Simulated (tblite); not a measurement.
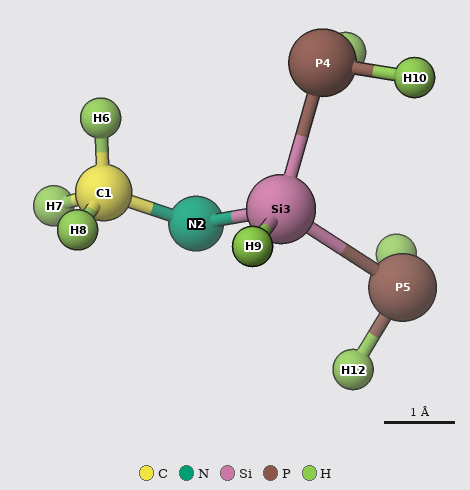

Figure 1. The starting structure (ball-and-stick view, seen at a tilt; atoms are numbered from 1 in the order of the input).

## Run report: CH$_{8}$NP$_{2}$Si, geometry relaxation (part 1 of 2)

CH$_{8}$NP$_{2}$Si, multiplicity 2, computed with GFN2-xTB geometry optimisation, gas phase (tblite 0.8.0).

It belongs to a series of runs on one base structure; here: H removed from N.

The input
```
{"job": {"kind": "relax", "xc": "GFN2-xTB", "basis": "xTB"}, "charge": 0, "multiplicity": 2}
C      2.099800    -0.477500    -0.357600
N      0.854600     0.208800    -0.739000
Si    -0.305500     0.311800     0.565300
P     -1.305300    -1.629500     0.836600
P     -1.848700     1.736700    -0.161800
H      1.943000    -1.529000    -0.088800
H      2.791300    -0.476400    -1.206000
H      2.633400     0.017200     0.472300
H      0.289600     0.821600     1.819900
H     -2.532800    -1.130800     1.338500
H     -1.748900    -1.774700    -0.491800
H     -0.931800     2.738100    -0.549800
H     -1.943000     1.184300    -1.455600
```

The first line tells a small driver script what to run in tblite; the rest is the geometry in Å.

Run on 1 CPU thread, shared host.

Run as:
```bash
OMP_NUM_THREADS=1 python <driver script> task.json out
```

What the program printed
```
step      E/eV     max force
  0    -430.86627    3.015
  1    -431.08824    1.355
  2    -431.17251    0.907
  3    -431.19958    0.536
  4    -431.22822    0.347
  5    -431.24098    0.385
  6    -431.25432    0.375
  7    -431.26533    0.346
  8    -431.28001    0.360
  9    -431.29376    0.327
 10    -431.30656    0.300
 11    -431.31652    0.292
 12    -431.32585    0.312
 13    -431.33727    0.333
 14    -431.34606    0.271
 15    -431.35051    0.211
 16    -431.35373    0.175
 17    -431.35653    0.173
 18    -431.35963    0.169
 19    -431.36276    0.129
 20    -431.36565    0.145
 21    -431.36831    0.144
 22    -431.37099    0.160
 23    -431.37369    0.145
 24    -431.37635    0.159
 25    -431.37909    0.129
 26    -431.38178    0.157
 27    -431.38442    0.165
 28    -431.38696    0.121
 29    -431.38908    0.139
 30    -431.39094    0.136
 31    -431.39290    0.133
 32    -431.39509    0.131
 33    -431.39757    0.139
 34    -431.40044    0.152
 35    -431.40415    0.178
 36    -431.40947    0.235
 37    -431.41557    0.226
 38    -431.42016    0.127
 39    -431.42278    0.112
 40    -431.42429    0.105
 41    -431.42550    0.155
 42    -431.42711    0.134
 43    -431.42873    0.069
 44    -431.42937    0.071
 45    -431.42989    0.072
 46    -431.43100    0.085
 47    -431.43249    0.104
 48    -431.43423    0.107
 49    -431.43546    0.081
 50    -431.43620    0.071
 51    -431.43680    0.069
 52    -431.43752    0.070
 53    -431.43839    0.079
 54    -431.43946    0.092
 55    -431.44088    0.099
 56    -431.44278    0.124
 57    -431.44479    0.125
 58    -431.44621    0.087
 59    -431.44686    0.050
 60    -431.44690    0.083
 61    -431.44725    0.034
 62    -431.44738    0.034
 63    -431.44775    0.040
 64    -431.44800    0.037
 65    -431.44822    0.034
 66    -431.44834    0.021
 67    -431.44842    0.018
 68    -431.44848    0.023
 69    -431.44857    0.028
 70    -431.44868    0.028
 71    -431.44876    0.020
 72    -431.44879    0.012
 73    -431.44881    0.010
 74    -431.44884    0.012
 75    -431.44888    0.016
 76    -431.44892    0.015
 77    -431.44895    0.016
 78    -431.44899    0.016
 79    -431.44903    0.019
 80    -431.44910    0.025
 81    -431.44921    0.030
 82    -431.44932    0.022
 83    -431.44940    0.016
 84    -431.44943    0.012
 85    -431.44945    0.016
 86    -431.44948    0.016
 87    -431.44950    0.014
 88    -431.44953    0.014
 89    -431.44956    0.014
 90    -431.44961    0.023
 91    -431.44968    0.029
 92    -431.44977    0.024
 93    -431.44982    0.010
 94    -431.44983    0.010
 95    -431.44984    0.012
 96    -431.44986    0.012
 97    -431.44990    0.017
 98    -431.44997    0.022
 99    -431.45003    0.017
100    -431.45006    0.008
```

Trajectory as extended XYZ (Å, eV, eV/Å), 36 of the 101 frames kept, from step=0 to step=100
```
13
Properties=species:S:1:pos:R:3:forces:R:3 step=0 energy=-430.86627
C     2.0998   -0.4775   -0.3576   -0.1610   0.8010  -0.6610
N     0.8546    0.2088   -0.7390    0.0140  -1.2430   2.2340
Si   -0.3055    0.3118    0.5653    2.3380   0.9230  -1.6650
P    -1.3053   -1.6295    0.8366   -0.8480  -0.8660   0.1530
P    -1.8487    1.7367   -0.1618   -0.2800   0.7510  -0.6350
H     1.9430   -1.5290   -0.0888   -0.2630   0.2290   0.1210
H     2.7913   -0.4764   -1.2060   -0.2040   0.1110  -0.1290
H     2.6334    0.0172    0.4723   -0.3870  -0.1790  -0.1080
H     0.2896    0.8216    1.8199   -0.3250  -0.2300   0.0590
H    -2.5328   -1.1308    1.3385    0.3960  -0.1600  -0.3530
H    -1.7489   -1.7747   -0.4918    0.0090   0.1100   0.4250
H    -0.9318    2.7381   -0.5498   -0.4080  -0.4930   0.0980
H    -1.9430    1.1843   -1.4556    0.1180   0.2470   0.4610
13
Properties=species:S:1:pos:R:3:forces:R:3 step=3 energy=-431.19958
C     2.1077   -0.4622   -0.3726    0.4660  -0.2550   0.0740
N     0.8737    0.1486   -0.6789   -0.0300  -0.3140  -0.2260
Si   -0.2397    0.3568    0.5259   -0.2440   0.2940   0.1000
P    -1.3280   -1.6584    0.8438    0.2260   0.0190   0.0670
P    -1.8622    1.7616   -0.1796   -0.1340  -0.0180   0.1670
H     1.9333   -1.5094   -0.0863    0.0470   0.0350   0.0090
H     2.7818   -0.4678   -1.2224   -0.0060   0.1000  -0.3230
H     2.6179    0.0096    0.4689    0.0840   0.0080   0.1140
H     0.2688    0.8093    1.8258   -0.2500  -0.0750   0.2430
H    -2.5204   -1.1351    1.3203   -0.0580   0.0470  -0.1710
H    -1.7530   -1.7702   -0.4732   -0.1280   0.0220   0.1020
H    -0.9477    2.7205   -0.5505   -0.0330   0.0350  -0.1340
H    -1.9368    1.1972   -1.4390    0.0590   0.1020  -0.0220
13
Properties=species:S:1:pos:R:3:forces:R:3 step=6 energy=-431.25432
C     2.1467   -0.4761   -0.3743   -0.2040   0.0420  -0.0440
N     0.8762    0.0904   -0.6755   -0.1080   0.0130   0.1340
Si   -0.2372    0.3992    0.5185    0.0900  -0.1640  -0.0090
P    -1.3110   -1.6597    0.8530    0.0120   0.2210  -0.0380
P    -1.8813    1.7710   -0.1692    0.0420   0.0470  -0.0530
H     1.9438   -1.5102   -0.0841    0.3190  -0.1910  -0.0470
H     2.7797   -0.4543   -1.2633   -0.0150  -0.0160   0.1060
H     2.6294    0.0083    0.4794    0.1690  -0.0340  -0.1430
H     0.2274    0.7965    1.8591   -0.2250  -0.0090   0.0900
H    -2.5203   -1.1315    1.2927    0.0520   0.0200  -0.0480
H    -1.7688   -1.7670   -0.4531    0.0060  -0.0350   0.0520
H    -0.9603    2.7195   -0.5661   -0.1020   0.0700  -0.0180
H    -1.9288    1.2143   -1.4348   -0.0370   0.0350   0.0180
13
Properties=species:S:1:pos:R:3:forces:R:3 step=9 energy=-431.29376
C     2.1516   -0.4877   -0.3798    0.0970  -0.1270   0.0170
N     0.8622    0.0475   -0.6614    0.2880  -0.0210   0.0980
Si   -0.2358    0.4068    0.5223   -0.0260   0.0890   0.2780
P    -1.2906   -1.6216    0.8545   -0.2000  -0.1320  -0.0090
P    -1.8886    1.7820   -0.1645    0.1050  -0.0030  -0.0920
H     2.0114   -1.5442   -0.0920    0.1920   0.1630  -0.1230
H     2.7754   -0.4460   -1.2808   -0.1360  -0.0250   0.1520
H     2.6695    0.0019    0.4622   -0.1180  -0.0850  -0.2930
H     0.1517    0.7854    1.9042   -0.1740   0.0100  -0.1040
H    -2.5149   -1.1215    1.2638   -0.0090   0.1050   0.1100
H    -1.7804   -1.7715   -0.4306    0.1140  -0.0550  -0.0760
H    -0.9862    2.7360   -0.5837   -0.0420   0.1080   0.0420
H    -1.9298    1.2333   -1.4318   -0.0900  -0.0280  -0.0010
13
Properties=species:S:1:pos:R:3:forces:R:3 step=11 energy=-431.31652
C     2.1583   -0.5018   -0.3829    0.1570  -0.0620  -0.0130
N     0.8661    0.0236   -0.6393    0.0430   0.0420   0.1380
Si   -0.2320    0.4136    0.5366   -0.0390   0.0530   0.0040
P    -1.2924   -1.6074    0.8550   -0.1230  -0.2570   0.0640
P    -1.8852    1.7885   -0.1677    0.0520  -0.0560   0.0370
H     2.0678   -1.5583   -0.1052    0.0100  -0.0320  -0.0340
H     2.7653   -0.4433   -1.2822    0.0200  -0.0080  -0.2090
H     2.6884   -0.0067    0.4328    0.0040   0.0640   0.0550
H     0.0934    0.7807    1.9261   -0.0740   0.0790   0.0370
H    -2.5129   -1.1072    1.2550   -0.1160   0.1530   0.1420
H    -1.7787   -1.7785   -0.4235    0.0940  -0.0430  -0.1630
H    -1.0048    2.7551   -0.5914    0.0420   0.1350   0.0160
H    -1.9375    1.2421   -1.4309   -0.0700  -0.0650  -0.0730
13
Properties=species:S:1:pos:R:3:forces:R:3 step=14 energy=-431.34606
C     2.1897   -0.5265   -0.3926    0.0210   0.1350  -0.0430
N     0.8810   -0.0122   -0.5844   -0.0700  -0.0050   0.0290
Si   -0.2290    0.4276    0.5582    0.0040  -0.2320  -0.0540
P    -1.3170   -1.6217    0.8654   -0.0940   0.0000   0.0270
P    -1.8733    1.7936   -0.1713   -0.0140   0.0170  -0.0320
H     2.1530   -1.5863   -0.1292   -0.0900  -0.0780   0.0170
H     2.7518   -0.4394   -1.3192    0.0170   0.0120  -0.1900
H     2.7224   -0.0097    0.3998    0.2060   0.0510   0.1690
H    -0.0079    0.7861    1.9676    0.0050   0.1090   0.0840
H    -2.5244   -1.0640    1.2592   -0.0230   0.0330  -0.0220
H    -1.7627   -1.7948   -0.4338    0.0230   0.0140  -0.0090
H    -1.0293    2.8001   -0.6000    0.0110  -0.0480   0.0220
H    -1.9586    1.2476   -1.4375    0.0040  -0.0100   0.0030
13
Properties=species:S:1:pos:R:3:forces:R:3 step=17 energy=-431.35653
C     2.2012   -0.5199   -0.3961    0.0260  -0.0060   0.0190
N     0.8851   -0.0144   -0.5740    0.0700  -0.0380   0.0090
Si   -0.2333    0.4065    0.5649   -0.0240  -0.0620   0.1070
P    -1.3355   -1.6315    0.8705   -0.0170   0.0370   0.0110
P    -1.8702    1.7920   -0.1747   -0.0050  -0.0500   0.0140
H     2.1540   -1.5888   -0.1340   -0.0050   0.1690  -0.0370
H     2.7490   -0.4381   -1.3405   -0.0590   0.0320   0.0880
H     2.7441   -0.0072    0.4060    0.0580  -0.0820  -0.1310
H    -0.0200    0.8008    1.9761   -0.0180   0.0280  -0.0560
H    -2.5327   -1.0508    1.2625   -0.0490   0.0080  -0.0780
H    -1.7546   -1.7963   -0.4410   -0.0260   0.0290   0.0530
H    -1.0284    2.8034   -0.5971    0.0260  -0.0810   0.0010
H    -1.9631    1.2447   -1.4403    0.0240   0.0160   0.0010
13
Properties=species:S:1:pos:R:3:forces:R:3 step=20 energy=-431.36565
C     2.2173   -0.5145   -0.4004   -0.0310  -0.0110  -0.0260
N     0.8923   -0.0299   -0.5499   -0.0260   0.0640   0.0900
Si   -0.2369    0.3763    0.5854    0.0220   0.1430   0.0030
P    -1.3564   -1.6295    0.8796   -0.0180  -0.0410   0.0540
P    -1.8675    1.7838   -0.1750    0.0410  -0.0970   0.0520
H     2.1730   -1.5785   -0.1466    0.0370  -0.0610   0.0110
H     2.7368   -0.4293   -1.3564    0.0150   0.0540  -0.0100
H     2.7885   -0.0169    0.3880    0.0020   0.0390  -0.0600
H    -0.0553    0.8193    1.9874    0.0120  -0.0220  -0.0510
H    -2.5499   -1.0311    1.2469   -0.0870   0.0140  -0.0650
H    -1.7522   -1.7947   -0.4363   -0.0410   0.0200   0.0100
H    -1.0291    2.7979   -0.5973    0.0500  -0.0870   0.0150
H    -1.9651    1.2477   -1.4433    0.0240  -0.0140  -0.0240
13
Properties=species:S:1:pos:R:3:forces:R:3 step=23 energy=-431.37369
C     2.2322   -0.5142   -0.4087    0.0070  -0.0020   0.0030
N     0.9004   -0.0429   -0.5094   -0.0010   0.0640  -0.0410
Si   -0.2359    0.3722    0.6081   -0.0020  -0.0010  -0.0480
P    -1.3830   -1.6319    0.8972   -0.0760   0.0640  -0.0040
P    -1.8596    1.7633   -0.1702   -0.0310   0.0100  -0.0580
H     2.2061   -1.5784   -0.1601    0.0450  -0.1090  -0.0110
H     2.7237   -0.4108   -1.3768   -0.0170   0.0140  -0.0720
H     2.8340   -0.0208    0.3567   -0.0230   0.0980   0.0440
H    -0.0977    0.8333    1.9978    0.0590   0.0150   0.1320
H    -2.5799   -1.0076    1.2185   -0.0360  -0.0100  -0.0280
H    -1.7561   -1.7909   -0.4273    0.0010  -0.0070   0.0150
H    -1.0249    2.7795   -0.5954    0.0510  -0.0750   0.0550
H    -1.9637    1.2498   -1.4482    0.0230  -0.0610   0.0130
13
Properties=species:S:1:pos:R:3:forces:R:3 step=26 energy=-431.38178
C     2.2376   -0.5076   -0.4126    0.0310   0.0030  -0.0060
N     0.9065   -0.0246   -0.4965    0.0360  -0.0600  -0.0580
Si   -0.2374    0.3667    0.6195    0.0510  -0.0410   0.0860
P    -1.4145   -1.6277    0.9106   -0.0010   0.0870  -0.0300
P    -1.8591    1.7396   -0.1717   -0.0790   0.0600  -0.0300
H     2.2112   -1.5798   -0.1672    0.0620   0.1360  -0.0490
H     2.7137   -0.3943   -1.3914   -0.0480  -0.0440   0.0390
H     2.8529   -0.0071    0.3437   -0.0960  -0.0240  -0.0240
H    -0.0856    0.8476    2.0064    0.0150  -0.0350   0.0590
H    -2.6162   -0.9990    1.1928   -0.0640   0.0320   0.0190
H    -1.7622   -1.7841   -0.4200    0.0200  -0.0380  -0.0170
H    -0.9986    2.7362   -0.5793    0.0450   0.0120   0.0240
H    -1.9526    1.2344   -1.4521    0.0280  -0.0890  -0.0130
13
Properties=species:S:1:pos:R:3:forces:R:3 step=29 energy=-431.38908
C     2.2481   -0.5027   -0.4206   -0.0580   0.0690  -0.0400
N     0.9123   -0.0254   -0.4806   -0.0940  -0.0900   0.0500
Si   -0.2295    0.3585    0.6425   -0.0020   0.0420   0.0350
P    -1.4470   -1.6070    0.9204   -0.0190   0.0270   0.0080
P    -1.8661    1.7277   -0.1780    0.0910  -0.0420   0.0370
H     2.2453   -1.5738   -0.1842   -0.0010   0.0530   0.0070
H     2.6968   -0.3838   -1.4085    0.0320   0.0010  -0.0280
H     2.8670    0.0034    0.3241   -0.0120   0.0090   0.0230
H    -0.0940    0.8541    2.0340    0.0090  -0.0770  -0.0620
H    -2.6588   -0.9792    1.1689   -0.0170   0.0420   0.0010
H    -1.7633   -1.7864   -0.4149    0.0230  -0.0220  -0.0220
H    -0.9747    2.7060   -0.5638   -0.0060   0.0370  -0.0270
H    -1.9405    1.2092   -1.4570    0.0530  -0.0470   0.0190
13
Properties=species:S:1:pos:R:3:forces:R:3 step=31 energy=-431.39290
C     2.2526   -0.4964   -0.4288   -0.0350   0.0250   0.0030
N     0.9095   -0.0415   -0.4638   -0.0850  -0.0440   0.0090
Si   -0.2240    0.3584    0.6600   -0.0720  -0.0190  -0.0600
P    -1.4665   -1.5925    0.9267   -0.0490  -0.0080   0.0080
P    -1.8630    1.7199   -0.1787    0.1230  -0.0480   0.0140
H     2.2715   -1.5653   -0.1952   -0.0290  -0.0550   0.0230
H     2.6880   -0.3773   -1.4220    0.0150   0.0580  -0.0440
H     2.8769    0.0075    0.3112    0.0090   0.0780   0.0210
H    -0.1086    0.8505    2.0484    0.0380  -0.0330   0.0130
H    -2.6832   -0.9618    1.1541    0.0220   0.0360  -0.0220
H    -1.7617   -1.7906   -0.4123    0.0250   0.0010   0.0130
H    -0.9658    2.6962   -0.5598   -0.0280   0.0290  -0.0410
H    -1.9302    1.1934   -1.4576    0.0650  -0.0220   0.0620
13
Properties=species:S:1:pos:R:3:forces:R:3 step=34 energy=-431.40044
C     2.2477   -0.4783   -0.4392    0.0300  -0.0890   0.0450
N     0.8908   -0.0650   -0.4538    0.0680   0.0060  -0.0910
Si   -0.2260    0.3538    0.6769    0.0060  -0.1400   0.0010
P    -1.5019   -1.5703    0.9359   -0.0170  -0.1020   0.0370
P    -1.8422    1.7006   -0.1772   -0.0390   0.0820  -0.0110
H     2.2875   -1.5480   -0.2046    0.0050  -0.0380   0.0060
H     2.6777   -0.3589   -1.4394   -0.0800   0.0980   0.0840
H     2.8722    0.0315    0.3019   -0.0660   0.0690  -0.0850
H    -0.0931    0.8340    2.0639    0.0290   0.0040   0.0520
H    -2.7211   -0.9346    1.1299    0.0170   0.0530  -0.0590
H    -1.7560   -1.7954   -0.4081    0.0010   0.0290   0.0420
H    -0.9454    2.6767   -0.5567   -0.0200   0.0360  -0.0640
H    -1.8945    1.1544   -1.4473    0.0660  -0.0060   0.0430
13
Properties=species:S:1:pos:R:3:forces:R:3 step=37 energy=-431.41557
C     2.2388   -0.4577   -0.4521   -0.0320  -0.0040  -0.0300
N     0.8614   -0.1075   -0.4486    0.0850   0.0120   0.0270
Si   -0.2282    0.3108    0.7108    0.1290  -0.0500   0.1790
P    -1.5802   -1.5491    0.9631   -0.0380  -0.0960   0.0510
P    -1.8049    1.6779   -0.1754   -0.1430   0.0930   0.0220
H     2.3220   -1.5272   -0.2208    0.0910   0.0750  -0.0120
H     2.6418   -0.3012   -1.4583   -0.0660  -0.0180   0.0590
H     2.8515    0.0965    0.2676   -0.1030  -0.0460  -0.0210
H    -0.0554    0.8011    2.1020   -0.0150  -0.0640  -0.1350
H    -2.7901   -0.8678    1.0686    0.0870   0.0110  -0.0900
H    -1.7432   -1.7989   -0.3909   -0.0440   0.0210   0.0580
H    -0.9094    2.6485   -0.5663    0.0370   0.0340  -0.0720
H    -1.8085    1.0752   -1.4175    0.0110   0.0310  -0.0360
13
Properties=species:S:1:pos:R:3:forces:R:3 step=40 energy=-431.42429
C     2.2389   -0.4545   -0.4612    0.0040   0.0410   0.0140
N     0.8558   -0.1423   -0.4286   -0.0470   0.0290   0.0590
Si   -0.2197    0.2859    0.7392   -0.0910  -0.0160  -0.0450
P    -1.6177   -1.5482    0.9823    0.0190  -0.0040   0.0250
P    -1.7960    1.6794   -0.1726    0.0620  -0.0220  -0.0050
H     2.3662   -1.5178   -0.2337    0.0650   0.0020  -0.0250
H     2.6155   -0.2742   -1.4690   -0.0180  -0.0500  -0.0910
H     2.8474    0.1170    0.2424   -0.0250   0.0130   0.0930
H    -0.0696    0.7813    2.1192    0.0420  -0.0070   0.0230
H    -2.8067   -0.8293    1.0271    0.0430   0.0170  -0.0440
H    -1.7415   -1.8002   -0.3730   -0.0310  -0.0200   0.0150
H    -0.9033    2.6501   -0.5849    0.0180  -0.0260  -0.0060
H    -1.7737    1.0535   -1.4050   -0.0400   0.0430  -0.0130
13
Properties=species:S:1:pos:R:3:forces:R:3 step=43 energy=-431.42873
C     2.2363   -0.4418   -0.4683    0.0350  -0.0070   0.0520
N     0.8488   -0.1593   -0.4108   -0.0380  -0.0200  -0.0190
Si   -0.2260    0.2682    0.7564   -0.0320  -0.0070  -0.0280
P    -1.6469   -1.5421    0.9969    0.0350  -0.0200  -0.0050
P    -1.7823    1.6721   -0.1721    0.0380  -0.0040  -0.0290
H     2.3991   -1.5025   -0.2471    0.0030  -0.0060  -0.0060
H     2.5934   -0.2626   -1.4858   -0.0250   0.0270   0.0110
H     2.8366    0.1363    0.2391    0.0030   0.0250  -0.0170
H    -0.0604    0.7661    2.1325    0.0230   0.0040   0.0390
H    -2.8200   -0.8021    0.9906   -0.0150   0.0440   0.0030
H    -1.7454   -1.8041   -0.3576   -0.0030  -0.0530  -0.0020
H    -0.8865    2.6361   -0.5925    0.0340  -0.0180   0.0120
H    -1.7510    1.0363   -1.3993   -0.0580   0.0350  -0.0120
13
Properties=species:S:1:pos:R:3:forces:R:3 step=46 energy=-431.43100
C     2.2351   -0.4341   -0.4688   -0.0530   0.0070  -0.0350
N     0.8410   -0.1757   -0.4004    0.0230  -0.0620   0.0080
Si   -0.2325    0.2528    0.7685    0.0740   0.0120   0.0410
P    -1.6697   -1.5385    1.0063   -0.0460   0.0230  -0.0060
P    -1.7667    1.6663   -0.1753   -0.0360   0.0310   0.0300
H     2.4246   -1.4925   -0.2581   -0.0270   0.0100   0.0300
H     2.5721   -0.2477   -1.4928    0.0020   0.0440   0.0380
H     2.8290    0.1573    0.2315    0.0170   0.0160  -0.0110
H    -0.0502    0.7544    2.1471   -0.0140  -0.0230  -0.0520
H    -2.8319   -0.7750    0.9645    0.0390  -0.0150   0.0150
H    -1.7470   -1.8162   -0.3465    0.0020  -0.0550  -0.0030
H    -0.8664    2.6237   -0.5961    0.0630  -0.0060  -0.0050
H    -1.7417    1.0257   -1.3977   -0.0440   0.0180  -0.0490
13
Properties=species:S:1:pos:R:3:forces:R:3 step=49 energy=-431.43546
C     2.2323   -0.4242   -0.4674   -0.0240   0.0150  -0.0580
N     0.8326   -0.2164   -0.3804    0.0210  -0.0130   0.0300
Si   -0.2334    0.2358    0.7847   -0.0010  -0.0320  -0.0110
P    -1.6958   -1.5349    1.0166   -0.0370   0.0410   0.0060
P    -1.7486    1.6678   -0.1792   -0.0050   0.0370   0.0290
H     2.4589   -1.4763   -0.2689   -0.0060  -0.0230   0.0430
H     2.5394   -0.2202   -1.4951    0.0610   0.0350  -0.0410
H     2.8252    0.1845    0.2198   -0.0330   0.0040   0.0120
H    -0.0454    0.7365    2.1613   -0.0290   0.0050  -0.0460
H    -2.8323   -0.7380    0.9320    0.0070  -0.0480   0.0100
H    -1.7534   -1.8533   -0.3291    0.0090  -0.0180   0.0160
H    -0.8258    2.6047   -0.6024    0.0370  -0.0190  -0.0130
H    -1.7581    1.0346   -1.4096   -0.0010   0.0170   0.0230
```

Run time: the GFN2-xTB geometry optimisation behind this (13 atoms in its input) took 0.61 s on one thread of Arm Neoverse V2, with a peak memory of 0.18 GiB. The machine was shared with other jobs.
